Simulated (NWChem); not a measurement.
## Run report: CHCl3, single-point calculation (part 1 of 3)

System: CHCl3 (chloroform), multiplicity 3.
Method: HF/3-21G, UHF (NWChem 7.3.0).

The run did not end well. The geometry is that of the parent species in another charge or spin state. The geometry comes from this level: PBE0-D4/def2-TZVP.

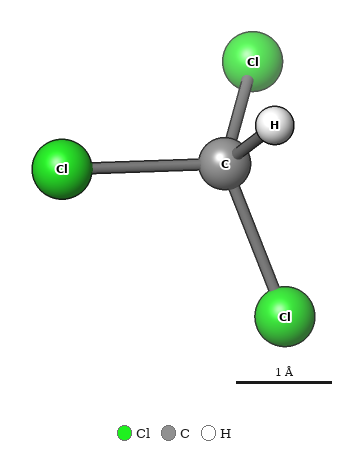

*The input geometry (ball-and-stick view, seen at a tilt).*

Bond lengths as drawn: C–Cl 1.76 Å and C–H 1.08 Å.

Input
```
start work
memory stack 880 mb heap 220 mb global 1100 mb
geometry noautosym nocenter noautoz
  Cl   -0.671480    0.393200    1.545220
  C     0.050100    0.086910   -0.029470
  Cl    1.233860   -1.211460    0.056410
  Cl   -1.182490   -0.256800   -1.236530
  H     0.570000    0.988150   -0.335650
end
basis spherical bse
  Cl library 3-21G
  C library 3-21G
  H library 3-21G
end
scf
  triplet
  uhf
  thresh 1e-08
  maxiter 80
end
task scf
```

Launched with:
```bash
nwchem work.nw > work.out
```

What the program printed
```
Northwest Computational Chemistry Package (NWChem) 7.3.0
             --------------------------------------------------------

           Job information
           ---------------

    nwchem branch   = 7.3.0
    use scalapack   = T
    input           = work.nw
    prefix          = work.
    data base       = ./work.db
    status          = startup
    nproc           =        1

           Memory information
           ------------------

    heap     =     28835838 doubles =      220.0 Mbytes
    stack    =    115343355 doubles =      880.0 Mbytes
    global   =    144179200 doubles =     1100.0 Mbytes (distinct from heap & stack)
    total    =    288358393 doubles =     2200.0 Mbytes
    verify   = yes
    hardfail = no

           Directory information
           ---------------------

  0 permanent = .
  0 scratch   = .

                                NWChem Input Module
                                -------------------

 Scaling coordinates for geometry "geometry" by  1.889725989
 (inverse scale =  0.529177249)

                             Geometry "geometry" -> ""
                             -------------------------

 Output coordinates in angstroms (scale by  1.889725989 to convert to a.u.)

  No.       Tag          Charge          X              Y              Z
 ---- ---------------- ---------- -------------- -------------- --------------
    1 Cl                  17.0000    -0.67148000     0.39320000     1.54522000
    2 C                    6.0000     0.05010000     0.08691000    -0.02947000
    3 Cl                  17.0000     1.23386000    -1.21146000     0.05641000
    4 Cl                  17.0000    -1.18249000    -0.25680000    -1.23653000
    5 H                    1.0000     0.57000000     0.98815000    -0.33565000

      Atomic Mass
      -----------

      Cl                34.968850
      C                 12.000000
      H                  1.007825

 Effective nuclear repulsion energy (a.u.)     264.6544836934

            Nuclear Dipole moment (a.u.)
            ----------------------------
        X                 Y               Z
 ---------------- ---------------- ----------------
   -18.2760502616   -31.6839207122    10.7605344160

            XYZ format geometry
            -------------------
     5
 geometry
 Cl                   -0.67148000     0.39320000     1.54522000
 C                     0.05010000     0.08691000    -0.02947000
 Cl                    1.23386000    -1.21146000     0.05641000
 Cl                   -1.18249000    -0.25680000    -1.23653000
 H                     0.57000000     0.98815000    -0.33565000

 ==============================================================================
                                internuclear distances
 ------------------------------------------------------------------------------
       center one      |      center two      | atomic units |  angstroms
 ------------------------------------------------------------------------------
    2 C                |   1 Cl               |     3.32406  |     1.75902
    3 Cl               |   2 C                |     3.32421  |     1.75910
    4 Cl               |   2 C                |     3.32420  |     1.75909
    5 H                |   2 C                |     2.04953  |     1.08456
 ------------------------------------------------------------------------------
                         number of included internuclear distances:          4
 ==============================================================================

 ==============================================================================
                                 internuclear angles
 ------------------------------------------------------------------------------
        center 1       |       center 2       |       center 3       |  degrees
 ------------------------------------------------------------------------------
    1 Cl               |   2 C                |   3 Cl               |   111.15
    1 Cl               |   2 C                |   4 Cl               |   111.15
    1 Cl               |   2 C                |   5 H                |   107.74
    3 Cl               |   2 C                |   4 Cl               |   111.15
    3 Cl               |   2 C                |   5 H                |   107.73
    4 Cl               |   2 C                |   5 H                |   107.73
 ------------------------------------------------------------------------------
                            number of included internuclear angles:          6
 ==============================================================================

                      Basis "ao basis" -> "" (spherical)
                      -----
  [basis functions not shown]

 Summary of "ao basis" -> "" (spherical)
 ------------------------------------------------------------------------------
       Tag                 Description            Shells   Functions and Types
 ---------------- ------------------------------  ------  ---------------------
 Cl                          3-21G                   7       13   4s3p
 C                           3-21G                   5        9   3s2p
 H                           3-21G                   2        2   2s

                                 NWChem SCF Module
                                 -----------------

  ao basis        = "ao basis"
  functions       =    50
  atoms           =     5
  alpha electrons =    30
  beta  electrons =    28
  charge          =   0.00
  wavefunction    = UHF
  input vectors   = atomic
  output vectors  = ./work.movecs
  use symmetry    = F
  symmetry adapt  = F

 Summary of "ao basis" -> "ao basis" (spherical)
 ------------------------------------------------------------------------------
       Tag                 Description            Shells   Functions and Types
 ---------------- ------------------------------  ------  ---------------------
 Cl                          3-21G                   7       13   4s3p
 C                           3-21G                   5        9   3s2p
 H                           3-21G                   2        2   2s

 Forming initial guess at       0.0s

      Superposition of Atomic Density Guess
      -------------------------------------

 Sum of atomic energies:       -1409.81272864

      Non-variational initial energy
      ------------------------------

 Total energy =   -1410.977512
 1-e energy   =   -2477.017502
 2-e energy   =     801.385506
 HOMO         =      -0.356148
 LUMO         =       0.057260

 Starting SCF solution at       0.1s

 ----------------------------------------------
         Quadratically convergent UHF

 Convergence threshold     :          1.000E-08
 Maximum no. of iterations :           80
 Integral*density screening:          1.000E-10
 ----------------------------------------------

              iter       energy          gnorm     gmax       time
             ----- ------------------- --------- --------- --------
                 1    -1409.6802704072  7.30D-01  2.00D-01      0.1
                 2    -1409.7713298149  1.77D-01  4.45D-02      0.3
                 3    -1409.7825606066  1.51D-02  3.15D-03      0.5
                 4    -1409.7826259746  1.21D-04  3.90D-05      0.9
  ga_iter_lsolve: convergence stagnant ... aborting solve

 Disabled NR: increased maxiter to  90

                 5    -1409.7826259835  8.14D-05  1.97D-05      1.3
                 6    -1409.7826259979  3.72D-04  1.06D-04      1.5
                 7    -1409.7829828663  7.60D-02  2.38D-02      2.4
                 8    -1409.7829825628  7.75D-02  2.43D-02      3.7
                 9    -1409.7847400114  9.00D-02  3.03D-02      3.9
                10    -1409.7878120825  7.40D-02  2.46D-02      4.0
                11    -1409.7913900537  5.79D-02  1.86D-02      4.1
                12    -1409.8022539779  2.28D-01  5.43D-02      4.5
                13    -1409.8049741068  2.67D-01  6.19D-02      4.9
                14    -1409.8239825907  1.49D-01  3.23D-02      5.0
                15    -1409.8331282356  7.05D-02  1.94D-02      5.1
                16    -1409.8352745338  4.60D-02  1.07D-02      5.2
                17    -1409.8359012241  2.12D-02  5.59D-03      5.4
                18    -1409.8360476577  1.09D-02  2.25D-03      5.5
                19    -1409.8360845284  5.24D-03  1.30D-03      5.6
                20    -1409.8360947184  2.46D-03  6.08D-04      5.8
                21    -1409.8360972121  1.48D-03  3.32D-04      5.9
                22    -1409.8360985368  1.64D-03  3.91D-04      6.0
                23    -1409.8361008764  2.20D-03  4.96D-04      6.2
                24    -1409.8361053957  3.26D-03  6.63D-04      6.3
                25    -1409.8361162916  6.23D-03  1.49D-03      6.4
                26    -1409.8361913984  1.39D-02  3.21D-03      6.6
                27    -1409.8362908918  2.11D-02  4.50D-03      6.8
                28    -1409.8365490897  2.39D-02  6.04D-03      7.0
                29    -1409.8368689355  2.12D-02  3.94D-03      7.1
                30    -1409.8370283935  1.41D-02  3.07D-03      7.2
                31    -1409.8371001979  6.99D-03  1.11D-03      7.4
                32    -1409.8371129919  3.98D-03  7.20D-04      7.5
                33    -1409.8371187096  2.80D-03  5.14D-04      7.6
                34    -1409.8371226571  2.04D-03  3.41D-04      7.7
                35    -1409.8371245137  1.70D-03  2.63D-04      7.9
                36    -1409.8371254572  1.13D-03  2.12D-04      8.0
                37    -1409.8371261412  1.14D-03  2.65D-04      8.1
                38    -1409.8371270055  1.56D-03  3.91D-04      8.3
                39    -1409.8371287222  2.51D-03  4.13D-04      8.4
                40    -1409.8371335888  3.28D-03  5.57D-04      8.5
                41    -1409.8371395878  3.40D-03  6.43D-04      8.7
                42    -1409.8371450053  3.15D-03  7.09D-04      8.8
                43    -1409.8371520287  4.02D-03  7.09D-04      8.9
                44    -1409.8371581597  3.04D-03  5.58D-04      9.1
                45    -1409.8371607745  1.43D-03  3.97D-04      9.2
                46    -1409.8371614923  1.12D-03  2.70D-04      9.3
                47    -1409.8371619916  9.59D-04  1.57D-04      9.5
                48    -1409.8371623003  5.18D-04  8.78D-05      9.6
                49    -1409.8371624092  3.53D-04  8.36D-05      9.7
                50    -1409.8371624666  3.63D-04  5.16D-05      9.9
                51    -1409.8371625124  2.34D-04  3.57D-05     10.0
                52    -1409.8371625297  1.74D-04  3.21D-05     10.1
                53    -1409.8371625457  2.17D-04  3.59D-05     10.2
                54    -1409.8371625838  3.23D-04  7.06D-05     10.4
                55    -1409.8371626486  3.84D-04  7.18D-05     10.5
                56    -1409.8371627059  3.60D-04  9.16D-05     10.6
                57    -1409.8371627898  4.92D-04  9.99D-05     10.8
                58    -1409.8371629719  7.35D-04  1.02D-04     10.9
                59    -1409.8371631763  6.15D-04  1.44D-04     11.0
                60    -1409.8371633396  4.37D-04  8.48D-05     11.2
                61    -1409.8371634054  3.17D-04  5.58D-05     11.3
                62    -1409.8371634398  2.63D-04  6.49D-05     11.4
                63    -1409.8371634652  2.10D-04  2.98D-05     11.6
                64    -1409.8371634770  1.28D-04  2.42D-05     11.7
                65    -1409.8371634822  9.08D-05  1.62D-05     11.8
                66    -1409.8371634845  5.96D-05  1.08D-05     12.0
                67    -1409.8371634858  4.74D-05  8.16D-06     12.1
                68    -1409.8371634865  3.80D-05  6.93D-06     12.2
                69    -1409.8371634871  4.09D-05  7.53D-06     12.4
                70    -1409.8371634878  4.03D-05  6.71D-06     12.5
                71    -1409.8371634887  4.94D-05  1.06D-05     12.6
                72    -1409.8371634900  6.53D-05  1.32D-05     12.9
                73    -1409.8371634920  8.28D-05  1.50D-05     13.0
                74    -1409.8371634972  1.56D-04  4.03D-05     13.2
                75    -1409.8371635025  1.10D-04  2.57D-05     13.3
                76    -1409.8371635062  1.12D-04  2.86D-05     13.4
                77    -1409.8371635098  1.48D-04  4.37D-05     13.6
                78    -1409.8371635124  9.46D-05  2.50D-05     13.7
                79    -1409.8371635137  6.36D-05  1.53D-05     13.8
                80    -1409.8371635143  5.26D-05  1.56D-05     14.0
                81    -1409.8371635145  1.64D-05  2.85D-06     14.1
                82    -1409.8371635145  2.39D-05  7.00D-06     14.2
                83    -1409.8371635146  2.17D-05  6.68D-06     14.4
                84    -1409.8371635147  5.41D-06  1.26D-06     14.6
                85    -1409.8371635147  5.56D-06  9.52D-07     14.7
                86    -1409.8371635147  4.69D-06  9.50D-07     14.8
                87    -1409.8371635147  5.24D-06  9.24D-07     15.0
                88    -1409.8371635147  7.24D-06  1.32D-06     15.2
                89    -1409.8371635148  1.04D-05  1.89D-06     15.5
                90    -1409.8371635149  2.38D-05  4.43D-06     15.8

      Calculation failed to converge
      ------------------------------

       Final UHF  results
       ------------------

         Total SCF energy =  -1409.837163514908
      One electron energy =  -2475.799754824716
      Two electron energy =    801.308107616428
 Nuclear repulsion energy =    264.654483693381

                       Sz =      1.0000
                 Sz(Sz+1) =      2.0000
                      S^2 =      2.0097

        Time for solution =     15.8s

          Final alpha eigenvalues
          -----------------------
```

The NWChem run behind this (5 atoms in its input) lasted 17 s of wall time on one thread of Intel Xeon 6975P-C (Granite Rapids). The host was shared, so the time is rough.
